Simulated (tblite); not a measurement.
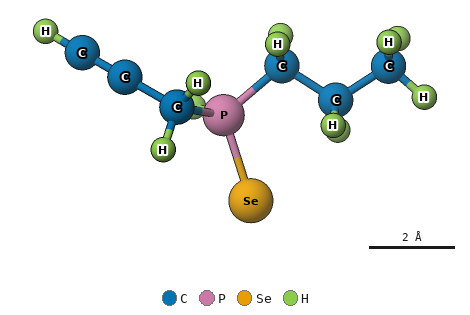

The input geometry (ball-and-stick view, seen at a tilt). Bond lengths as drawn: C–C 1.21 to 1.51 Å, C–H 1.04 to 1.12 Å, C–P 1.81 Å, H–P 1.43 Å and P–Se 2.13 Å.

Run report: C6H11PSe, geometry relaxation (part 1 of 2)

- system: C6H11PSe
- method: GFN2-xTB geometry optimisation, gas phase (tblite 0.8.0)

**Input file**
```
{"job": {"kind": "relax", "xc": "GFN2-xTB", "basis": "xTB"}, "charge": 0, "multiplicity": 1}
C      4.025300     1.327400    -0.112500
C      3.039500     0.814100    -0.589100
C      1.837000     0.177500    -1.143800
P      0.903600    -0.664200     0.164200
Se     0.445300    -2.667300    -0.392800
C     -0.562700     0.294200     0.610400
C     -1.760800    -0.582400     0.346200
C     -3.070100     0.047700     0.660000
H      4.874900     1.778400     0.291000
H      1.205100     0.950500    -1.642100
H      2.198800    -0.573400    -1.883100
H      1.716900    -0.870100     1.326700
H     -0.500100     0.625900     1.665800
H     -0.605900     1.150100    -0.111200
H     -1.754500    -0.765400    -0.755900
H     -1.667100    -1.560600     0.856000
H     -3.226000     0.932300    -0.009200
H     -3.252200     0.294600     1.717400
H     -3.856900    -0.700100     0.382800
```

The first line tells a small driver script what to run in tblite; the rest is the geometry in Å.

Hardware: 1 CPU thread, shared host.

Launched with:
```bash
OMP_NUM_THREADS=1 python <driver script> task.json out
```

**Output**
```
step      E/eV     max force
  0    -655.41142    2.587
  1    -655.58046    3.377
  2    -655.54382    4.642
  3    -655.69600    0.597
  4    -655.72623    0.496
  5    -655.78458    1.000
  6    -655.80700    0.602
  7    -655.82323    0.287
  8    -655.83517    0.387
  9    -655.84723    0.457
 10    -655.85604    0.279
 11    -655.86314    0.182
 12    -655.86870    0.263
 13    -655.87304    0.268
 14    -655.87633    0.140
 15    -655.87945    0.134
 16    -655.88332    0.276
 17    -655.88816    0.348
 18    -655.89316    0.268
 19    -655.89726    0.152
 20    -655.90019    0.118
 21    -655.90261    0.160
 22    -655.90522    0.142
 23    -655.90767    0.099
 24    -655.90923    0.072
 25    -655.91000    0.066
 26    -655.91050    0.056
 27    -655.91106    0.065
 28    -655.91167    0.075
 29    -655.91216    0.076
 30    -655.91248    0.044
 31    -655.91276    0.049
 32    -655.91313    0.055
 33    -655.91359    0.077
 34    -655.91400    0.064
 35    -655.91432    0.053
 36    -655.91464    0.057
 37    -655.91505    0.082
 38    -655.91552    0.089
 39    -655.91589    0.055
 40    -655.91616    0.041
 41    -655.91643    0.051
 42    -655.91678    0.074
 43    -655.91715    0.065
 44    -655.91749    0.038
 45    -655.91782    0.047
 46    -655.91824    0.091
 47    -655.91872    0.102
 48    -655.91915    0.064
 49    -655.91950    0.046
 50    -655.91987    0.060
 51    -655.92041    0.112
 52    -655.92108    0.123
 53    -655.92168    0.074
 54    -655.92218    0.052
 55    -655.92279    0.090
 56    -655.92383    0.165
 57    -655.92562    0.200
 58    -655.92829    0.148
 59    -655.93181    0.150
 60    -655.93611    0.177
 61    -655.94088    0.351
 62    -655.94256    0.368
 63    -655.94642    0.478
 64    -655.95393    0.258
 65    -655.95954    0.171
 66    -655.97500    0.209
 67    -655.98097    0.319
 68    -655.98781    0.181
 69    -655.99271    0.130
 70    -655.99496    0.262
 71    -655.99788    0.158
 72    -656.00066    0.095
 73    -656.00439    0.120
 74    -656.00837    0.185
 75    -656.01295    0.272
 76    -656.01818    0.248
 77    -656.02267    0.155
 78    -656.02548    0.138
 79    -656.02804    0.181
 80    -656.03234    0.423
 81    -656.03770    0.202
 82    -656.04077    0.157
 83    -656.04407    0.215
 84    -656.04822    0.152
 85    -656.05307    0.134
 86    -656.05622    0.123
 87    -656.05848    0.126
 88    -656.05975    0.195
 89    -656.06049    0.203
 90    -656.06233    0.149
 91    -656.06388    0.136
 92    -656.06521    0.160
 93    -656.06642    0.104
 94    -656.06731    0.102
 95    -656.06828    0.098
 96    -656.06946    0.093
 97    -656.07057    0.132
 98    -656.07124    0.193
 99    -656.07191    0.044
100    -656.07236    0.034
101    -656.07278    0.038
102    -656.07325    0.036
103    -656.07363    0.041
104    -656.07394    0.041
105    -656.07424    0.048
106    -656.07450    0.029
107    -656.07471    0.036
108    -656.07492    0.031
109    -656.07517    0.030
110    -656.07544    0.030
111    -656.07571    0.037
112    -656.07598    0.035
113    -656.07632    0.061
114    -656.07681    0.088
115    -656.07749    0.102
116    -656.07816    0.076
117    -656.07854    0.027
118    -656.07870    0.026
119    -656.07881    0.030
120    -656.07893    0.032
121    -656.07914    0.033
122    -656.07939    0.040
123    -656.07960    0.031
124    -656.07974    0.024
125    -656.07982    0.024
126    -656.07988    0.021
127    -656.07998    0.021
128    -656.08008    0.023
129    -656.08019    0.021
130    -656.08029    0.022
131    -656.08040    0.024
132    -656.08054    0.028
133    -656.08069    0.025
134    -656.08085    0.026
135    -656.08098    0.029
136    -656.08109    0.039
137    -656.08120    0.041
138    -656.08131    0.037
139    -656.08144    0.034
140    -656.08161    0.034
141    -656.08185    0.049
142    -656.08210    0.053
143    -656.08232    0.047
144    -656.08249    0.035
145    -656.08266    0.025
146    -656.08283    0.029
147    -656.08298    0.024
148    -656.08307    0.021
149    -656.08313    0.014
150    -656.08316    0.014
151    -656.08319    0.010
152    -656.08320    0.008
```

**Trajectory as extended XYZ (Å, eV, eV/Å), 12 of the 153 frames kept, from step=0 to step=152**
```
19
Properties=species:S:1:pos:R:3:forces:R:3 step=0 energy=-655.41142
C     4.0253    1.3274   -0.1125   -1.3630  -0.6780  -0.6150
C     3.0395    0.8141   -0.5891    0.5530   0.4740   0.3590
C     1.8370    0.1775   -1.1438    1.3150   0.8360  -0.4360
P     0.9036   -0.6642    0.1642    0.3890  -2.5130   0.4750
Se    0.4453   -2.6673   -0.3928    0.3270   0.4230  -0.1230
C    -0.5627    0.2942    0.6104   -0.0320   1.0510   0.1460
C    -1.7608   -0.5824    0.3462    0.1380  -0.7210  -0.6900
C    -3.0701    0.0477    0.6600   -1.8580   0.1680  -0.4810
H     4.8749    1.7784    0.2910    0.1970   0.0740   0.0710
H     1.2051    0.9505   -1.6421    0.2780  -0.5210   0.2130
H     2.1988   -0.5734   -1.8831   -0.4650   0.2700   0.3300
H     1.7169   -0.8701    1.3267   -0.2340   0.8130  -0.6300
H    -0.5001    0.6259    1.6658   -0.0770   0.0530  -0.5180
H    -0.6059    1.1501   -0.1112    0.0370  -0.2130   0.8170
H    -1.7545   -0.7654   -0.7559   -0.0260  -0.2660   0.6470
H    -1.6671   -1.5606    0.8560   -0.0150   0.4860  -0.1550
H    -3.2260    0.9323   -0.0092    0.0280  -0.5140   0.8540
H    -3.2522    0.2946    1.7174    0.3730   0.1020  -0.4850
H    -3.8569   -0.7001    0.3828    0.4340   0.6770   0.2210
19
Properties=species:S:1:pos:R:3:forces:R:3 step=14 energy=-655.87633
C     4.0129    1.3332   -0.0966    0.0870   0.0440   0.0540
C     3.0420    0.8139   -0.5621   -0.0930   0.0320  -0.1000
C     1.8891    0.1681   -1.1304   -0.0440  -0.0150  -0.0310
P     0.9221   -0.7707    0.1359    0.0060  -0.0750   0.0730
Se    0.5782   -2.7342   -0.4698    0.0350  -0.0540   0.0380
C    -0.5659    0.2558    0.5775    0.0150  -0.0020   0.0020
C    -1.8061   -0.5886    0.3038    0.0250  -0.0830  -0.0340
C    -3.1309    0.0732    0.6363   -0.0460   0.0220   0.0080
H     4.8719    1.7871    0.2931    0.0540   0.0390   0.0600
H     1.2108    0.8893   -1.5959    0.0630   0.0600  -0.0970
H     2.2039   -0.5648   -1.8801    0.0040   0.0090  -0.0480
H     1.7397   -0.6470    1.2622    0.0040   0.0050   0.0380
H    -0.5021    0.5378    1.6320   -0.0090  -0.0230  -0.0170
H    -0.5517    1.1689   -0.0270   -0.0670  -0.0360   0.0390
H    -1.7908   -0.8837   -0.7478   -0.0720   0.0070  -0.0560
H    -1.7162   -1.5051    0.8897   -0.0390  -0.0800   0.0230
H    -3.2906    0.9786    0.0567    0.0760   0.0640   0.0100
H    -3.1850    0.3124    1.6944    0.0190   0.0940   0.0430
H    -3.9412   -0.6148    0.4088   -0.0160  -0.0070  -0.0060
19
Properties=species:S:1:pos:R:3:forces:R:3 step=28 energy=-655.91167
C     4.0035    1.3522   -0.0788    0.0080   0.0140   0.0180
C     3.0445    0.8441   -0.5844   -0.0690  -0.0280  -0.0090
C     1.8987    0.1831   -1.1627    0.0230   0.0180   0.0000
P     0.9467   -0.7767    0.1210    0.0060   0.0170  -0.0310
Se    0.6963   -2.7754   -0.4002   -0.0200  -0.0390  -0.0020
C    -0.5865    0.1759    0.5665   -0.0330   0.0120  -0.0010
C    -1.8469   -0.6432    0.2920    0.0130  -0.0150  -0.0150
C    -3.1185    0.1152    0.6509    0.0280   0.0020  -0.0170
H     4.8513    1.8073    0.3416   -0.0470  -0.0090  -0.0150
H     1.2351    0.9047   -1.6522    0.0060  -0.0280   0.0190
H     2.2317   -0.5498   -1.9074   -0.0230   0.0230   0.0140
H     1.7479   -0.5778    1.2466    0.0380   0.0080   0.0400
H    -0.5218    0.4260    1.6296   -0.0020  -0.0010  -0.0130
H    -0.6027    1.1099   -0.0034    0.0030  -0.0130   0.0090
H    -1.8722   -0.9229   -0.7647    0.0070   0.0090   0.0110
H    -1.7993   -1.5698    0.8693    0.0060   0.0080  -0.0110
H    -3.2020    1.0285    0.0642    0.0020  -0.0070   0.0110
H    -3.1263    0.3825    1.7063    0.0130  -0.0120  -0.0250
H    -3.9895   -0.5046    0.4466    0.0410   0.0390   0.0160
19
Properties=species:S:1:pos:R:3:forces:R:3 step=41 energy=-655.91643
C     3.9606    1.3611   -0.0639   -0.0400  -0.0010  -0.0310
C     3.0117    0.8480   -0.5840    0.0390   0.0270   0.0090
C     1.8772    0.1760   -1.1650   -0.0180  -0.0260   0.0070
P     0.9529   -0.7923    0.1288    0.0070  -0.0270   0.0280
Se    0.6902   -2.7966   -0.3723    0.0190   0.0050   0.0030
C    -0.5779    0.1611    0.5659    0.0340  -0.0150  -0.0070
C    -1.8362   -0.6501    0.2745    0.0010   0.0090   0.0110
C    -3.0880    0.1304    0.6455    0.0090   0.0050   0.0000
H     4.8006    1.8278    0.3563   -0.0090   0.0070   0.0160
H     1.1971    0.8889   -1.6418   -0.0030   0.0030  -0.0080
H     2.2117   -0.5465   -1.9163    0.0120  -0.0100  -0.0170
H     1.7657   -0.5741    1.2475   -0.0070  -0.0180  -0.0130
H    -0.5281    0.4088    1.6298    0.0110  -0.0070   0.0040
H    -0.5852    1.0952   -0.0019    0.0040   0.0270   0.0030
H    -1.8628   -0.9228   -0.7829    0.0070   0.0310  -0.0190
H    -1.7988   -1.5814    0.8433   -0.0050  -0.0090   0.0170
H    -3.1571    1.0482    0.0653   -0.0070   0.0070  -0.0170
H    -3.0699    0.3952    1.7009   -0.0330  -0.0140   0.0000
H    -3.9736   -0.4677    0.4511   -0.0220   0.0080   0.0140
19
Properties=species:S:1:pos:R:3:forces:R:3 step=55 energy=-655.92279
C     3.8605    1.4130   -0.0597    0.0470   0.0300   0.0450
C     2.9520    0.8516   -0.5994   -0.0690  -0.0200  -0.0540
C     1.8470    0.1301   -1.1812    0.0290   0.0260  -0.0160
P     0.9718   -0.8456    0.1398    0.0020   0.0160  -0.0420
Se    0.7274   -2.8575   -0.3277   -0.0520  -0.0260  -0.0120
C    -0.5374    0.1347    0.5924   -0.0310   0.0130   0.0010
C    -1.8174   -0.6271    0.2575    0.0060  -0.0010  -0.0170
C    -3.0585    0.1699    0.6354   -0.0210   0.0070  -0.0010
H     4.6658    1.9093    0.3939   -0.0030   0.0140  -0.0230
H     1.1316    0.8158   -1.6484    0.0260  -0.0170  -0.0170
H     2.2039   -0.5738   -1.9409    0.0050  -0.0160   0.0490
H     1.8084   -0.6195    1.2353    0.0180   0.0210   0.0190
H    -0.4865    0.3482    1.6647   -0.0320  -0.0270  -0.0250
H    -0.5111    1.0871    0.0523    0.0160  -0.0200   0.0580
H    -1.8387   -0.8534   -0.8125    0.0270   0.0050   0.0230
H    -1.8110   -1.5830    0.7883   -0.0150   0.0390  -0.0040
H    -3.1191    1.0971    0.0681    0.0390  -0.0180  -0.0250
H    -3.0450    0.4248    1.6929   -0.0090  -0.0390   0.0210
H    -3.9534   -0.4127    0.4301    0.0140   0.0130   0.0190
19
Properties=species:S:1:pos:R:3:forces:R:3 step=69 energy=-655.99271
C     3.2512    1.7171   -0.0937    0.0430   0.0520   0.0310
C     2.5787    0.9251   -0.6880    0.0290   0.0070   0.0420
C     1.7527   -0.1146   -1.2394   -0.0240  -0.0540  -0.0240
P     1.0172   -1.0545    0.1848   -0.0270  -0.0170   0.0030
Se    0.5378   -3.0443   -0.1784    0.0760  -0.0690  -0.0570
C    -0.3627   -0.0083    0.8234    0.0240  -0.0090  -0.0100
C    -1.6615   -0.4717    0.1629   -0.0390   0.0410   0.0670
C    -2.8706    0.3655    0.5667    0.0680   0.0120  -0.0120
H     3.8590    2.4227    0.3874    0.0130   0.0650  -0.0410
H     0.9608    0.2926   -1.8714   -0.1300   0.0100   0.0000
H     2.3383   -0.8120   -1.8436    0.0730  -0.0640   0.0170
H     2.0359   -0.8581    1.1262   -0.0710  -0.0070   0.0320
H    -0.4132   -0.1410    1.9097   -0.0210   0.0010  -0.0620
H    -0.1314    1.0390    0.6107   -0.0530   0.0040  -0.0090
H    -1.5476   -0.4566   -0.9245    0.0070   0.0400  -0.0220
H    -1.8236   -1.5139    0.4483   -0.0550   0.0030   0.0170
H    -2.8289    1.3558    0.1179    0.0660   0.0270   0.0450
H    -2.9118    0.4765    1.6486   -0.0200  -0.0170  -0.0220
H    -3.7901   -0.1099    0.2331    0.0400  -0.0260   0.0070
```
